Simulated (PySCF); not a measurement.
```xyz
15
charge 0, multiplicity 1
C     2.3040    0.6177   -0.3421
C     1.1296    0.4679    0.2742
C     0.5764   -0.8408    0.7916
C    -0.8856   -0.9506    0.3322
N    -1.6602    0.1927    0.6810
C    -2.2502    0.7969   -0.2029
H     2.9919   -0.2688   -0.5027
H     2.7018    1.5521   -0.6784
H     0.5797    1.3440    0.5537
H     1.2334   -1.7257    0.5208
H     0.6539   -0.7313    1.8507
H    -1.3447   -1.7680    0.8690
H    -0.8491   -1.0912   -0.7471
H    -2.2480    0.5446   -1.2960
H    -2.8364    1.6558    0.1241
```

Geometry: a frame of a GFN2-xTB molecular-dynamics simulation, not a minimum.

Work out the structure from the coordinates.

Formula C₅H₉N. As SMILES it reads `C=CCCN=C`. It has no ring. Among its groups: alkene, imine. Coordination: 3 C trigonal planar; 2 C tetrahedral; 1 N bent.

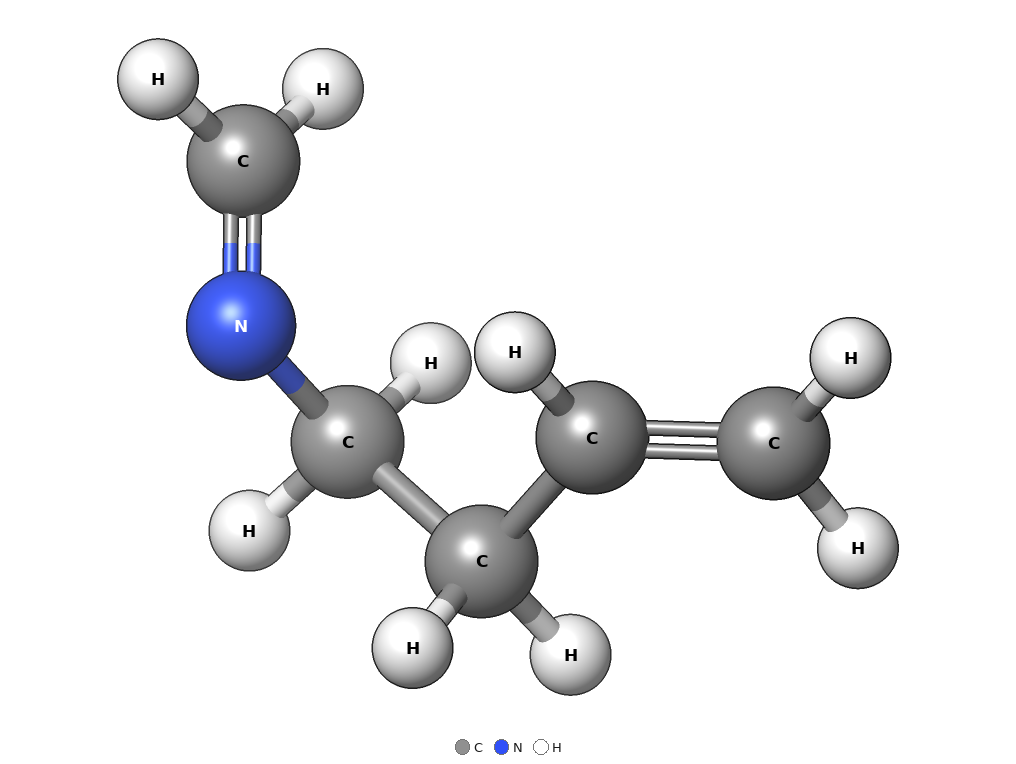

Cost: the PBE0/pcSseg-1 NMR shielding run behind this (15 atoms in its input) needed 41 s (wall time) on one thread (processor not recorded).
